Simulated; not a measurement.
# CH7B2FOSi: molecular dynamics

Purpose: to follow the molecule's vibrations and see whether its bonds hold. The start is relaxed first. Runs: 266 steps of 0.5 fs at constant energy, with velocities drawn for 1000 K; 266 steps of 0.5 fs at constant energy, with velocities drawn for 700 K; 266 steps of 1 fs under a Langevin thermostat at 50 K. SMILES of the start: BBO[SiH](C)F.

Method: RKS B3LYP/STO-3G.

**1. The structure to begin with**

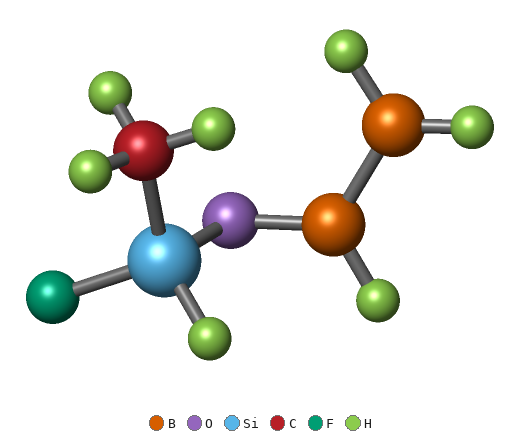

Start, viewed from a chosen angle; boron orange, oxygen purple, silicon blue, carbon red, fluorine teal, hydrogen green.

Structure file:

```xyz
13

B     0.0731   -2.3359   -0.2000
B     0.0784   -1.2808    1.1017
O    -0.9049   -0.1730    1.2183
Si    0.0082    1.2537    0.6685
C    -0.1399    1.3221   -1.2111
F    -0.8389    2.6149    1.3085
H    -0.7193   -2.0820   -1.0788
H     0.8023   -3.1922   -0.2891
H     0.8279   -1.5047    2.0320
H     1.3436    1.2660    1.1315
H     0.4113    0.4797   -1.6086
H    -1.1809    1.2880   -1.5057
H     0.2596    2.3096   -1.5524
```

**2. Preparing the start**

input.yaml reads:

```yaml
crystal:
  periodic: [false, false, false]
  atoms:
    - { symbol: B, position_ang: [0.0731, -2.3359, -0.2] }
    - { symbol: B, position_ang: [0.0784, -1.2808, 1.1017] }
    - { symbol: O, position_ang: [-0.9049, -0.173, 1.2183] }
    - { symbol: Si, position_ang: [0.0082, 1.2537, 0.6685] }
    - { symbol: C, position_ang: [-0.1399, 1.3221, -1.2111] }
    - { symbol: F, position_ang: [-0.8389, 2.6149, 1.3085] }
    - { symbol: H, position_ang: [-0.7193, -2.082, -1.0788] }
    - { symbol: H, position_ang: [0.8023, -3.1922, -0.2891] }
    - { symbol: H, position_ang: [0.8279, -1.5047, 2.032] }
    - { symbol: H, position_ang: [1.3436, 1.266, 1.1315] }
    - { symbol: H, position_ang: [0.4113, 0.4797, -1.6086] }
    - { symbol: H, position_ang: [-1.1809, 1.288, -1.5057] }
    - { symbol: H, position_ang: [0.2596, 2.3096, -1.5524] }
basis:
  gaussian: { orbitals: STO-3G }
hamiltonian:
  xc: b3lyp
relax:
  f_tol: 0.02
  max_steps: 40
scf:
  lower_state_search: "off"
```

Started as:

```
$ dft run input.yaml --threads 1 --pin off --max-ram 2048MiB --backend cpu --events-out ev --progress --plain --runs-dir out
```

Output (excerpt; [...] marks lines left out):

```text
Warning: RAYON_NUM_THREADS=1 ignored (pool sized by the plan → 1); use --threads N
[...]
Functional definition: B3LYP
[...]
589 factors; integrals over basis functions are off by at most 2.9e-5 eV
[...]
mean field -14956.62302614 eV, -549.6457582475 hartree, gradient 2.5e-6 eV, S^2 0.000000; 0 other end points of the search recorded, 0 dependent functions left out
[...]
reference -14956.62322806 eV, -549.6457656680 hartree; 27, 27 occupied and 14, 14 virtual orbitals, 589 factors
relax step   1: F+E_penalty+E_count = -14956.62302614 eV  Δ(F+E_penalty+E_count) = +0.000e0 eV  max|allowed force component| = 3.695e0 eV/Å  Δτ_max = 0.0000 Å  (15 SCF iters, accepted)
[...]
relax step   6: F+E_penalty+E_count = -14957.90880114 eV  Δ(F+E_penalty+E_count) = -1.122e-1 eV  max|allowed force component| = 3.869e-1 eV/Å  Δτ_max = 0.1950 Å  (18 SCF iters, accepted)
[...]
relax step  11: F+E_penalty+E_count = -14958.27345848 eV  Δ(F+E_penalty+E_count) = -6.612e-2 eV  max|allowed force component| = 4.061e-1 eV/Å  Δτ_max = 0.2000 Å  (18 SCF iters, accepted)
[...]
relax step  16: F+E_penalty+E_count = -14958.38540374 eV  Δ(F+E_penalty+E_count) = +1.816e-2 eV  max|allowed force component| = 7.710e-1 eV/Å  Δτ_max = 0.0960 Å  (17 SCF iters, rejected (line search))
[...]
relax step  21: F+E_penalty+E_count = -14958.41770455 eV  Δ(F+E_penalty+E_count) = +3.535e-5 eV  max|allowed force component| = 7.859e-2 eV/Å  Δτ_max = 0.0322 Å  (18 SCF iters, rejected (line search))
relax step  22: F+E_penalty+E_count = -14958.41796449 eV  Δ(F+E_penalty+E_count) = -2.246e-4 eV  max|allowed force component| = 3.829e-2 eV/Å  Δτ_max = 0.0158 Å  (19 SCF iters, accepted)
```

**3. The log goes on: start relaxed**

The log, continued (excerpt; [...] marks lines left out):

```text
relax step  23: F+E_penalty+E_count = -14958.41816322 eV  Δ(F+E_penalty+E_count) = -1.987e-4 eV  max|allowed force component| = 4.540e-2 eV/Å  Δτ_max = 0.0325 Å  (18 SCF iters, accepted)
[...]
relax step  26: F+E_penalty+E_count = -14958.41905385 eV  Δ(F+E_penalty+E_count) = -2.307e-4 eV  max|allowed force component| = 4.617e-2 eV/Å  Δτ_max = 0.0323 Å  (18 SCF iters, accepted)
[...]
Atom 10 at     0.991959     1.664716    -1.761281 Å, force     0.000178    -0.000637     0.000894 eV/Å
Atom 11 at    -0.746340     1.998760    -1.868205 Å, force    -0.000079    -0.001665     0.000489 eV/Å
Atom 12 at     0.337462     3.169443    -1.091921 Å, force     0.000787    -0.000630     0.000567 eV/Å
Dipole moment:     0.127893     0.485031    -0.089586 e Å
Checks for a lower state left out: stability, starts, cluster_reference, orbital_swaps, neighbouring_geometries, increment
```

It took 60 s on 1 thread of Intel Xeon 6975P-C (Granite Rapids), shared host; peak memory 0.18 GiB.

Step by step, one in 2:

```
step  energy from step 1 (eV)  largest force component (eV/Å)
   1                   0.0000                          3.6952
   3                  -0.8617                          1.0410
   5                  -1.1736                          0.6243
   7                  -1.3810                          0.3258
   9                  -1.5338                          0.4463
  11                  -1.6504                          0.4061
  13                  -1.7281                          0.5635
  15                  -1.7805                          0.3400
  17                  -1.7930                          0.0930
  19                  -1.7944                          0.0245
 21x                  -1.7947                          0.0786
  23                  -1.7951                          0.0454
  25                  -1.7958                          0.0342
  27                  -1.7962                          0.0515
  29                  -1.7966                          0.0500
  31                  -1.7972                          0.0348
  33                  -1.7975                          0.0223
  35                  -1.7976                          0.0226
  36                  -1.7976                          0.0087
```

Step 1 is the start. 4 steps were tried and not accepted (marked x).

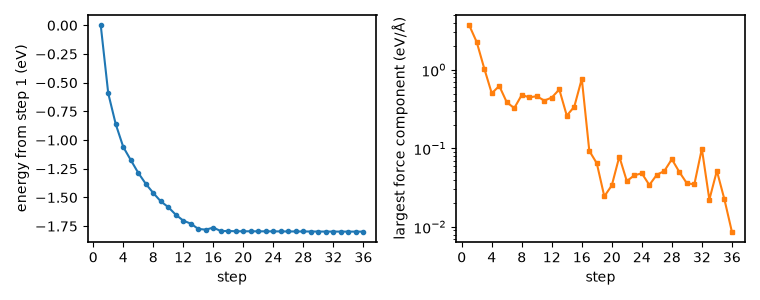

How energy and force went from step to step.

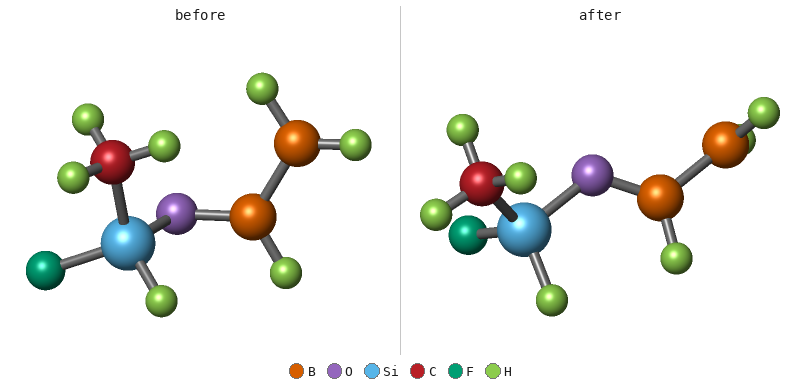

The structure before (left) and after (right), drawn at the same scale.

After: Bond lengths: B1–B2 1.664 Å, B2–O3 1.345 Å, O3–Si4 1.721 Å, Si4–C5 1.873 Å, Si4–F6 1.632 Å, B1–H7 1.177 Å, B1–H8 1.177 Å, B2–H9 1.190 Å, Si4–H10 1.454 Å, C5–H11 1.097 Å, C5–H12 1.097 Å, C5–H13 1.097 Å. Angles (14 of 19 angles, heavy atoms first): B1–B2–O3 123.5°, B2–O3–Si4 124.0°, O3–Si4–C5 107.5°, O3–Si4–F6 104.8°, C5–Si4–F6 111.3°, B1–B2–H9 116.2°, O3–B2–H9 120.3°, B2–B1–H7 122.2°, B2–B1–H8 122.2°, O3–Si4–H10 110.3°, C5–Si4–H10 112.2°, F6–Si4–H10 110.5°, Si4–C5–H11 110.7°, Si4–C5–H12 111.5°.

**4. Run 1**

266 steps of 0.5 fs at constant energy, with velocities drawn for 1000 K, from the relaxed start.

input.yaml reads:

```yaml
crystal:
  periodic: [false, false, false]
  atoms:
    - { symbol: B, position_ang: [-0.237466, -3.027134, 0.355119] }
    - { symbol: B, position_ang: [0.150286, -1.43859, 0.661679] }
    - { symbol: O, position_ang: [-0.49326, -0.397202, 0.105263] }
    - { symbol: Si, position_ang: [-0.111604, 1.250228, 0.424118] }
    - { symbol: C, position_ang: [0.137755, 2.098771, -1.226618] }
    - { symbol: F, position_ang: [-1.420728, 1.837875, 1.201215] }
    - { symbol: H, position_ang: [-0.99014, -3.630798, 1.029853] }
    - { symbol: H, position_ang: [0.283292, -3.646145, -0.500422] }
    - { symbol: H, position_ang: [1.05289, -1.25465, 1.4148] }
    - { symbol: H, position_ang: [1.066395, 1.340128, 1.2712] }
    - { symbol: H, position_ang: [0.991959, 1.664716, -1.761281] }
    - { symbol: H, position_ang: [-0.74634, 1.99876, -1.868205] }
    - { symbol: H, position_ang: [0.337462, 3.169443, -1.091921] }
basis:
  gaussian: { orbitals: STO-3G }
hamiltonian:
  xc: b3lyp
md:
  timestep: 0.5
  n_steps: 266
  ensemble: nve
  temperature: 1000.0
  initial_velocities: maxwell_boltzmann
  seed: 888244
scf:
  lower_state_search: "off"
```

Started as:

```
$ dft run input.yaml --threads 1 --pin off --max-ram 2048MiB --backend cpu --events-out ev --progress --plain --runs-dir out
```

Output (excerpt; [...] marks lines left out):

```text
Warning: RAYON_NUM_THREADS=1 ignored (pool sized by the plan → 1); use --threads N
[...]
[... 1 set-up line as earlier in the session ...]
[...]
588 factors; integrals over basis functions are off by at most 2.0e-5 eV
[...]
mean field -14958.42065531 eV, -549.7118199011 hartree, gradient 8.8e-6 eV, S^2 0.000000; 0 other end points of the search recorded, 0 dependent functions left out
[...]
reference -14958.42087122 eV, -549.7118278356 hartree; 27, 27 occupied and 14, 14 virtual orbitals, 588 factors
[...]
md step    76: t =    38.00 fs  T =   588.3 K  F+E_penalty+E_count = -14957.83271845 eV  E_kin = 0.836496 eV  conserved = -14956.99622264 eV  (19 SCF iters)
md step    77: t =    38.50 fs  T =   605.2 K  F+E_penalty+E_count = -14957.85733389 eV  E_kin = 0.860484 eV  conserved = -14956.99685028 eV  (19 SCF iters)
md step    78: t =    39.00 fs  T =   596.2 K  F+E_penalty+E_count = -14957.84445740 eV  E_kin = 0.847688 eV  conserved = -14956.99676968 eV  (19 SCF iters)
```

**5. More of the same log: dynamics from the start**

Output, continued (excerpt; [...] marks lines left out):

```text
md step    79: t =    39.50 fs  T =   562.6 K  F+E_penalty+E_count = -14957.79581118 eV  E_kin = 0.799918 eV  conserved = -14956.99589336 eV  (19 SCF iters)
[...]
md step   105: t =    52.50 fs  T =   628.4 K  F+E_penalty+E_count = -14957.89017520 eV  E_kin = 0.893551 eV  conserved = -14956.99662458 eV  (20 SCF iters)
[...]
md step   131: t =    65.50 fs  T =   393.7 K  F+E_penalty+E_count = -14957.55358025 eV  E_kin = 0.559750 eV  conserved = -14956.99383027 eV  (19 SCF iters)
[...]
md step   157: t =    78.50 fs  T =   553.2 K  F+E_penalty+E_count = -14957.78093717 eV  E_kin = 0.786523 eV  conserved = -14956.99441425 eV  (19 SCF iters)
[...]
md step   182: t =    91.00 fs  T =   526.0 K  F+E_penalty+E_count = -14957.74304939 eV  E_kin = 0.747842 eV  conserved = -14956.99520753 eV  (19 SCF iters)
md step   183: t =    91.50 fs  T =   559.3 K  F+E_penalty+E_count = -14957.79105242 eV  E_kin = 0.795246 eV  conserved = -14956.99580643 eV  (19 SCF iters)
```

**6. The output, continued: dynamics from the start**

The log, continued (excerpt; [...] marks lines left out):

```text
md step   184: t =    92.00 fs  T =   581.5 K  F+E_penalty+E_count = -14957.82242116 eV  E_kin = 0.826770 eV  conserved = -14956.99565071 eV  (18 SCF iters)
[...]
md step   204: t =   102.00 fs  T =   387.9 K  F+E_penalty+E_count = -14957.54530858 eV  E_kin = 0.551498 eV  conserved = -14956.99381074 eV  (21 SCF iters)
[...]
Atom 10 at     0.799464     2.537275    -1.560977 Å, force     2.072357     0.164745    -1.212709 eV/Å
Atom 11 at    -0.756164     1.714255    -2.058218 Å, force     0.922898     1.166699     0.789685 eV/Å
Atom 12 at    -0.642286     3.247299    -1.035490 Å, force    -0.613671     0.138513    -0.096173 eV/Å
Dipole moment:     0.074734     0.497358    -0.082135 e Å
Checks for a lower state left out: stability, starts, cluster_reference, orbital_swaps, neighbouring_geometries, increment
```

Wall time 5.5 min (1 thread of Intel Xeon 6975P-C (Granite Rapids), shared host); peak memory 0.12 GiB.

**7. What the atoms did**

One step in 14; energies are changes from step 0:

```
time (fs)  T (K)  potential energy change (meV/atom)  total energy change (meV/atom)
      0.0   1000                                 0.0                            0.00
      7.0    316                                75.4                            0.55
     14.0    547                                49.7                            0.21
     21.0    602                                43.9                            0.37
     28.0    488                                56.3                            0.30
     35.0    505                                54.5                            0.37
     42.0    460                                59.4                            0.38
     49.0    593                                44.7                            0.20
     56.0    458                                59.7                            0.41
     63.0    483                                56.7                            0.19
     70.0    409                                65.1                            0.45
     77.0    705                                32.4                            0.11
     84.0    357                                70.8                            0.47
     91.0    526                                52.1                            0.28
     98.0    507                                54.4                            0.46
    105.0    499                                55.0                            0.21
    112.0    555                                48.9                            0.28
    119.0    568                                47.5                            0.28
    126.0    475                                57.8                            0.38
    133.0    560                                48.5                            0.39
```

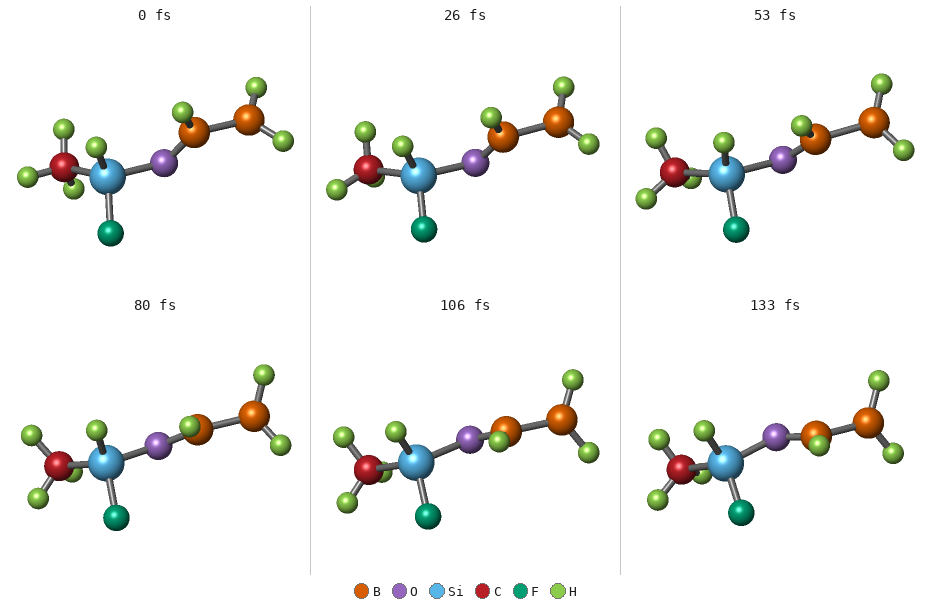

Six frames of the run, seen from a free direction. Sticks join atoms within a bonding distance in each frame.

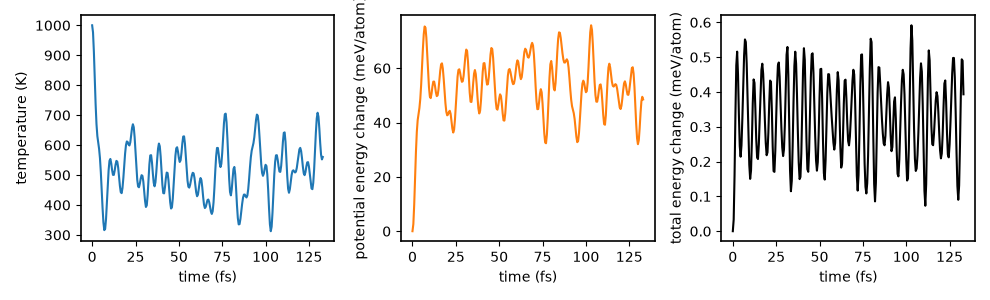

Time series of the run, each on its own scale.

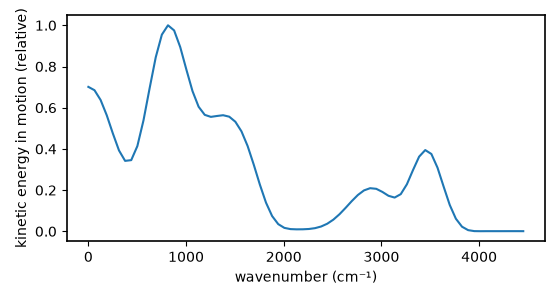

Power spectrum of the mass-weighted velocities; a run of 133 fs resolves no finer than about 500 cm⁻¹.

Maxima of the velocity power spectrum (cm⁻¹, relative height; resolution about 500 cm⁻¹): 820 (100), 1380 (56), 2880 (21), 3450 (39).

**8. Snapshots as a file**

Extended XYZ, with forces in eV/Å:

```xyz
13
time_fs=16.5 T=443 dE=0.7984
B    -0.253   -2.970    0.481    0.021   -2.221   -1.122
B     0.143   -1.407    0.751   -1.378    1.469   -1.796
O    -0.555   -0.425   -0.008    1.746   -1.309    1.873
Si   -0.100    1.217    0.369   -0.563    0.546    0.734
C     0.187    2.213   -1.231   -3.402    1.312   -0.474
F    -1.409    1.769    1.264    1.056   -0.268   -0.952
H    -0.954   -3.817    0.931   -0.195    0.942    0.748
H     0.263   -3.566   -0.428    0.221    0.871    0.204
H     1.109   -1.173    1.402   -0.296    0.239    0.049
H     1.056    1.140    1.268   -0.132    0.300   -0.337
H     1.120    2.084   -1.720    1.325   -1.323   -0.838
H    -0.716    1.985   -1.956    2.316    0.511    1.369
H     0.220    3.336   -1.109   -0.719   -1.069    0.541
13
time_fs=33.0 T=535 dE=0.6630
B    -0.245   -2.982    0.517    0.133    0.274    0.682
B     0.034   -1.400    0.694    1.067    1.369    1.060
O    -0.512   -0.415   -0.009   -0.597    0.384   -1.379
Si   -0.132    1.209    0.324    1.661    0.128   -0.695
C     0.140    2.267   -1.169    2.575    0.684    0.915
F    -1.317    1.683    1.248   -1.764    0.783    1.246
H    -0.933   -3.360    1.390   -0.142   -0.922   -0.368
H     0.323   -3.625   -0.271   -0.194   -0.634   -0.022
H     0.745   -0.976    1.583   -0.006   -1.105   -0.212
H     1.144    1.392    1.000   -0.148   -0.448    0.308
H     1.254    2.207   -1.341   -1.177   -0.415   -0.495
H    -0.398    2.143   -2.076   -0.746   -0.426   -1.164
H     0.074    3.312   -0.861   -0.663    0.330    0.123
13
time_fs=50.0 T=557 dE=0.6350
B    -0.269   -3.094    0.615   -0.438    1.630    0.215
B    -0.009   -1.365    0.710   -0.518   -2.755   -0.894
O    -0.477   -0.413   -0.118    0.156    0.202   -0.035
Si   -0.078    1.229    0.294   -0.958    0.099    1.867
C     0.138    2.384   -1.176    2.900   -0.402    1.323
F    -1.354    1.666    1.308    1.076   -0.142   -1.208
H    -1.082   -3.510    1.409    0.713   -0.157   -0.760
H     0.387   -3.829   -0.065   -0.430    0.212    0.513
H     0.686   -1.200    1.628    0.436    0.756    0.512
H     1.068    1.042    1.148    0.470    0.479    0.015
H     1.223    2.444   -1.561   -1.938   -0.029    0.830
H    -0.456    1.943   -1.912   -1.397   -0.505   -2.251
H    -0.240    3.364   -0.912   -0.071    0.611   -0.128
13
time_fs=66.5 T=416 dE=0.8332
B    -0.334   -3.045    0.706    0.290   -0.938   -1.390
B    -0.073   -1.439    0.646    1.251   -0.696    2.400
O    -0.411   -0.469   -0.202    0.319    2.674    0.606
Si   -0.052    1.246    0.378    0.447   -0.447   -3.519
C     0.047    2.433   -1.207   -1.256   -1.782   -0.126
F    -1.315    1.650    1.269   -0.945    0.127    0.863
H    -1.133   -3.753    1.167   -0.649    0.445    0.687
H     0.481   -3.749    0.222    0.367    0.295   -0.009
H     0.685   -1.256    1.648   -1.010    0.185   -1.246
H     1.212    1.446    1.086   -0.242   -0.503    0.093
H     1.112    2.482   -1.420    0.456    0.682   -0.087
H    -0.429    2.058   -2.191    0.443    0.453    2.010
H    -0.389    3.427   -0.948    0.530   -0.494   -0.282
13
time_fs=83.0 T=455 dE=0.7788
B    -0.365   -3.056    0.643   -0.360    0.732    1.448
B    -0.097   -1.429    0.650    0.143    1.663   -0.512
O    -0.293   -0.348   -0.152   -0.660   -2.884   -1.081
Si   -0.030    1.228    0.286   -0.311   -0.228    4.335
C    -0.007    2.342   -1.082   -3.600    0.195   -2.792
F    -1.321    1.635    1.272    0.871   -0.273   -0.765
H    -1.344   -3.379    1.254    0.302   -0.181   -0.710
H     0.502   -3.840    0.610    0.002   -0.261   -0.516
H     0.363   -1.105    1.701    0.102   -0.688    0.446
H     1.168    1.168    1.118    0.021    0.417   -0.212
H     0.903    2.617   -1.496    2.548    0.907   -0.608
H    -0.581    1.903   -1.950    0.559    0.199    0.890
H    -0.611    3.219   -0.827    0.385    0.402    0.075
13
time_fs=100.0 T=534 dE=0.6650
B    -0.410   -2.975    0.649    0.269   -1.318   -1.467
B    -0.087   -1.423    0.770   -0.346    3.087   -1.461
O    -0.224   -0.412   -0.237    0.713   -1.574    2.820
Si   -0.012    1.223    0.384    0.577    0.397   -3.686
C    -0.122    2.378   -1.197    2.429    0.728    1.390
F    -1.284    1.595    1.247   -1.458    0.203    1.536
H    -1.543   -3.238    0.781   -0.103   -0.525    0.282
H     0.377   -3.834    0.362   -0.581    0.357    0.506
H     0.104   -1.155    1.916    0.231    0.430   -0.130
H     1.252    1.389    1.062    0.120   -0.068    0.254
H     0.926    2.680   -1.522   -1.266   -0.522    0.355
H    -0.614    1.982   -2.055   -0.558   -1.145   -0.957
H    -0.640    3.330   -1.016   -0.027   -0.049    0.559
13
time_fs=116.5 T=512 dE=0.6980
B    -0.512   -2.953    0.523   -0.535    0.654    1.309
B    -0.128   -1.302    0.868    0.298   -1.367    1.405
O    -0.108   -0.474   -0.171   -0.113    2.745   -0.480
Si    0.018    1.262    0.303   -1.542   -0.940    1.776
C    -0.136    2.325   -1.202    2.174    1.387    0.438
F    -1.324    1.550    1.324    1.663   -0.500   -1.389
H    -1.551   -3.525    0.590   -0.155    0.800   -0.084
H     0.292   -3.746    0.339    1.207   -0.419   -0.446
H     0.229   -0.842    1.973   -0.701   -1.088   -1.072
H     1.209    1.475    1.112    0.066   -0.094   -0.223
H     0.891    2.695   -1.589   -2.027   -1.078    0.291
H    -0.713    1.738   -1.894   -0.189    0.009   -1.278
H    -0.692    3.230   -0.917   -0.146   -0.109   -0.247
13
time_fs=133.0 T=560 dE=0.6305
B    -0.536   -2.863    0.496    0.869   -1.124   -1.844
B    -0.180   -1.326    0.870   -0.320   -1.260   -0.414
O    -0.017   -0.374   -0.024   -0.107   -0.450   -1.580
Si   -0.035    1.252    0.307    2.797    1.695   -1.113
C    -0.175    2.292   -1.269   -2.474   -1.868    0.632
F    -1.233    1.462    1.297   -1.995    0.506    1.655
H    -1.661   -3.210    0.406    0.209   -0.323    0.287
H     0.355   -3.611    0.114   -1.144    0.401    0.733
H    -0.122   -1.181    1.984    0.217    0.905    2.117
H     1.270    1.548    0.916   -0.433    0.047    0.044
H     0.799    2.537   -1.561    2.072    0.165   -1.213
H    -0.756    1.714   -2.058    0.923    1.167    0.790
H    -0.642    3.247   -1.036   -0.614    0.139   -0.096
```

Reading of run 1. The temperature starts at 1000 K and averages 519 K in the second half, where it ranges from 312 to 708 K. About half is expected from a start at a minimum: kinetic energy passes into potential energy until both shares match. The total energy strays from its start by at most 0.59 meV/atom, 1.0 % of the mean kinetic energy, so a step of 0.5 fs is short enough over this time. The bonds all hold.

**9. Run 2**

266 steps of 0.5 fs at constant energy, with velocities drawn for 700 K, from the relaxed start. H is given a mass of 2.014 u.

input.yaml, as its differences from that of step 4:

```diff
@@ -24,5 +24,6 @@
   ensemble: nve
-  temperature: 1000.0
+  temperature: 700.0
   initial_velocities: maxwell_boltzmann
-  seed: 888244
+  seed: 891998
+  masses: [{ species: H, mass: 2.014 }]
 scf:
```

Started as:

```
$ dft run input.yaml --threads 1 --pin off --max-ram 2048MiB --backend cpu --events-out ev --progress --plain --runs-dir out
```

Output (excerpt; [...] marks lines left out):

```text
Warning: RAYON_NUM_THREADS=1 ignored (pool sized by the plan → 1); use --threads N
[...]
[... 1 set-up line as earlier in the session ...]
[...]
588 factors; integrals over basis functions are off by at most 2.0e-5 eV
[...]
mean field -14958.42065531 eV, -549.7118199011 hartree, gradient 8.8e-6 eV, S^2 0.000000; 0 other end points of the search recorded, 0 dependent functions left out
[...]
reference -14958.42087122 eV, -549.7118278356 hartree; 27, 27 occupied and 14, 14 virtual orbitals, 588 factors
[...]
md step    76: t =    38.00 fs  T =   274.4 K  F+E_penalty+E_count = -14957.81445579 eV  E_kin = 0.390122 eV  conserved = -14957.42433351 eV  (14 SCF iters)
md step    77: t =    38.50 fs  T =   271.4 K  F+E_penalty+E_count = -14957.81029645 eV  E_kin = 0.385947 eV  conserved = -14957.42434967 eV  (14 SCF iters)
md step    78: t =    39.00 fs  T =   262.1 K  F+E_penalty+E_count = -14957.79696998 eV  E_kin = 0.372704 eV  conserved = -14957.42426548 eV  (14 SCF iters)
```

(Continued in part 2 of 3.)
